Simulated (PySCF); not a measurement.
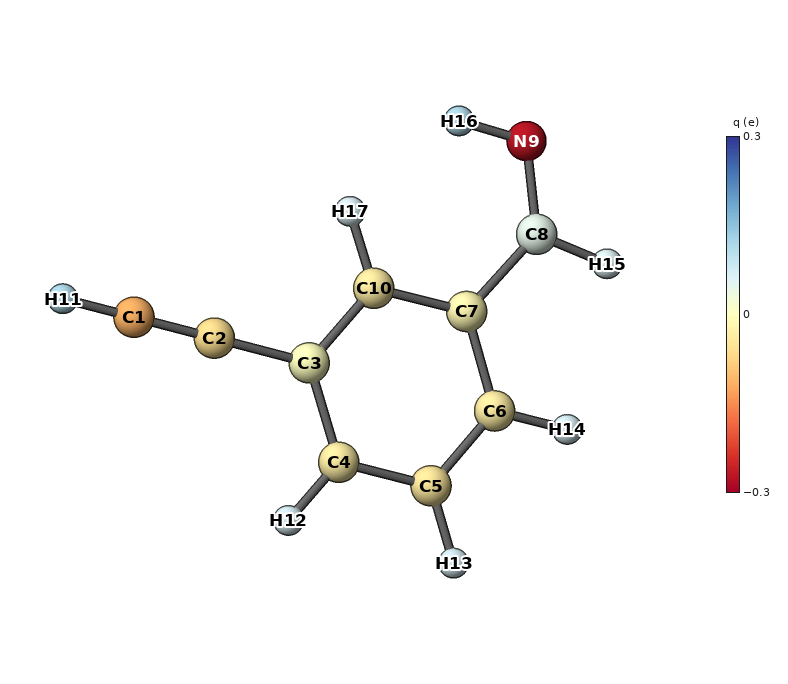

Atoms are coloured by their Hirshfeld charges. Computed geometry: PBE0-D3(BJ)/def2-SVP optimisation. No frequency run is at hand to confirm it as a minimum. Method: PBE0/pcSseg-1 in dimethylsulfoxide (IEF-PCM) (PySCF 2.14.0).

Question: Which atom carries the highest charge (most positive or least negative)?

Answer: H11, H16 (0.11 e).

Question: And the lowest?

Answer: N9 (−0.27 e).

Give the Hirshfeld charges atom by atom.

```csv
atom,value (e)
C1,−0.11
C2,−0.06
C3,0.00
C4,−0.03
C5,−0.04
C6,−0.03
C7,−0.01
C8,0.05
N9,−0.27
C10,−0.04
H11,0.11
H12,0.07
H13,0.07
H14,0.07
H15,0.06
H16,0.11
H17,0.06
```

Timing: the PBE0/pcSseg-1 NMR shielding run behind this (17 atoms in its input) took 35 s (wall time) on one thread (processor not recorded).
